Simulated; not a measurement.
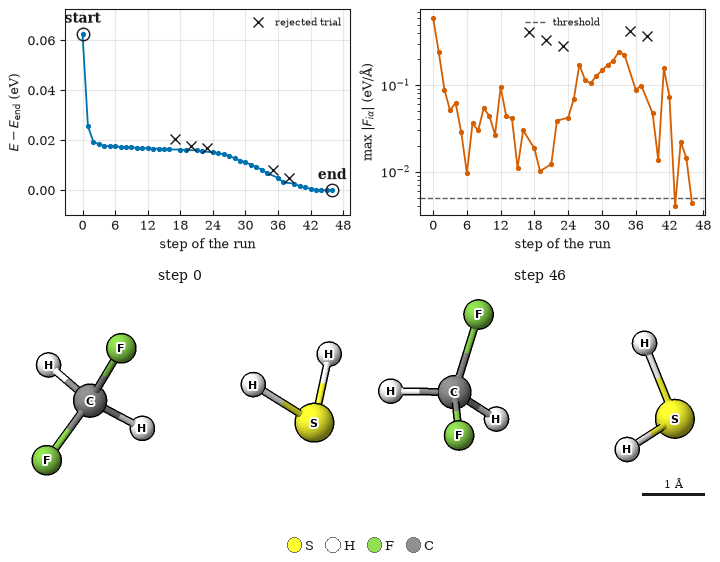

First and last geometry of a relaxation of CH$_{4}$F$_{2}$S, with the history of the run. Style: ball-and-stick. Shown from a free direction.

Method: RKS PBE0-D4/def2-TZVP. (force threshold 0.005 eV/Å; at most 200 steps)

Read the history and describe the run.

Answer. It converged. The largest move after the best rigid fit is that of an H atom, 1.09 Å. By element the largest moves are H 1.09 Å, F 1.03 Å, S 0.20 Å, C 0.20 Å. Near-neighbour distances that change, for instance: C–H 1.114 → 1.092 Å, H–S 1.362 → 1.342 Å, C–F 1.373 → 1.354 Å. Over 41 accepted moves (46 points after the start) the energy falls by 0.063 eV. Largest force component: 0.59 eV/Å at the start, 0.0043 eV/Å at the end. The line search rejected the trial steps at points 17, 20, 23, 35, 38 of the run, counted from 0. The forces were under the threshold at step 43 (counted from 0), but the run went on from there.

Limits of the set-up: the start holds two separate molecules, 2.2 Å apart at their closest, whose relative position is a soft coordinate.

Cost: the PBE0-D4/def2-TZVP relaxation behind this (8 atoms in its input) took 70 s (wall time) on 4 threads of Arm Neoverse V1. Command: `dft run in.yaml --threads 4 --pin off --events-out ev --progress --plain --max-ram 9574MiB`. The host was shared, so the time is rough. The program was a development build.
